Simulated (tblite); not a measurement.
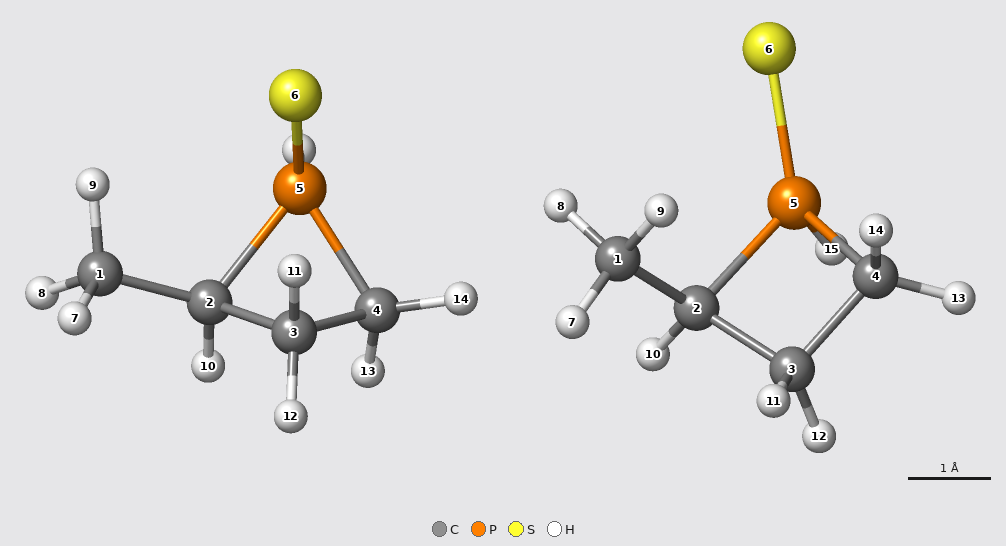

Two geometries of C$_{4}$H$_{9}$PS, drawn at one scale. One is the start of a relaxation, the other its converged end. A ball-and-stick model, seen at a tilt.

Level of theory: GFN2-xTB geometry optimisation, gas phase in tblite 0.8.0. 

> Which of the two is the end point?

The right one is the relaxed one. The largest moves after the best rigid fit, 1.80 Å, are those of S6, H13 and H14. Largest moves by element: H 1.80 Å, S 1.78 Å, C 0.72 Å, P 0.44 Å. Some distances before and after: P5–S6 1.698 → 1.927 Å, C2–P5 1.823 → 1.876 Å, C4–P5 1.808 → 1.857 Å, C1–C2 1.487 → 1.518 Å. Among the angles between lasting bonds that change: C2–P5–S6 111.3° → 125.5°, C4–P5–H15 116.4° → 102.3°, C2–C3–C4 84.6° → 98.3°. Groups turn about C3–C4 by about 70°, C2–C3 by about 70°, C2–P5 by about 65°. The energy falls by 61.6 kcal/mol in 122 geometry steps.
